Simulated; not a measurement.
# GaAs: how the Seebeck coefficient falls with doping

GaAs in the hexagonal space group P6₃mc, with a = 3.993 Å and c = 6.585 Å. Bands from the unnamed code (r²SCAN and spin–orbit coupling, 18 × 18 × 8 k-points) were interpolated to a fine mesh. Transport follows from them with one relaxation time τ for all states and with bands that stay as they are when carriers are added.

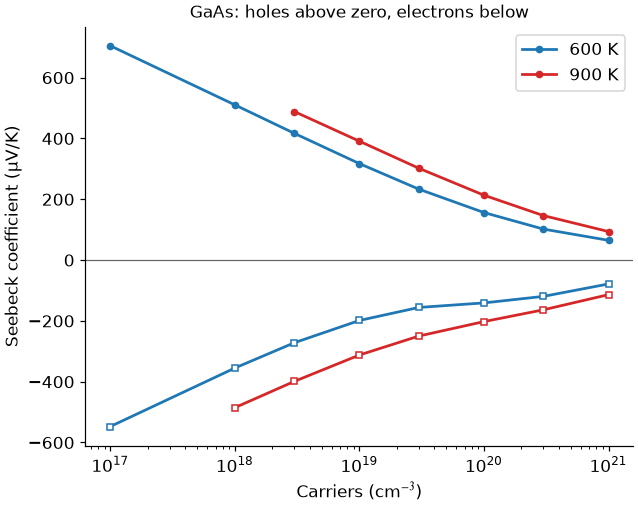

At 600 K and 10²⁰ carriers per cm³, S is 156 µV/K for holes and −141 µV/K for electrons. Between 10¹⁸ and 10¹⁹ cm⁻³ |S| of holes falls by 193 µV/K, close to (k_B/e) ln 10 = 198 µV/K, the step per tenfold doping when carriers are few enough for Boltzmann statistics. From 10²⁰ to 10²¹ cm⁻³ |S| of holes falls by only 91 µV/K; at the heavier doping the Fermi level lies 0.45 eV inside the band. At every doping shown |S| is larger at 900 K than at 600 K. Hot, lightly doped points are missing where electrons and holes conduct together: their S depends on the gap, and r²SCAN tends to make it too small. GaAs usually takes another structure.

Unless a measurement is named, the values are calculated.

Measured cost of this study's runs, whether or not they are used above (unnamed code, GaAs, 4 atoms, cutoff 500 eV), all on 4 threads of Intel Xeon Platinum 8259CL at 2.50GHz (Skylake/Cascade Lake), shared host:

| run | level | k-mesh | dense mesh | runs | wall time |
| --- | --- | --- | --- | --- | --- |
| SCF | r2SCAN | 6×6×4 | – | 1 | 8.7 s |
| cell relaxation | r2SCAN | 9×9×4 | – | 2 | 21 to 29 s each |
| SCF, dense-mesh levels and bands, from a saved state | r2SCAN | 9×9×4 | 18×18×8 | 1 | 22 s |
| SCF and states at listed k-points, from a saved state | r2SCAN | 9×9×4 | – | 2 | 6 to 22 s each |
| SCF | r2SCAN, spin-orbit | 9×9×4 | – | 1 | 32 s |
| SCF, dense-mesh levels and bands, from a saved state | r2SCAN, spin-orbit | 9×9×4 | 18×18×8 | 1 | 2.1 min |
| SCF and states at listed k-points, from a saved state | r2SCAN, spin-orbit | 9×9×4 | – | 2 | 40 s to 2.3 min each |

Each time is that of one step. Some steps read the files of earlier runs, which need not all be listed here.
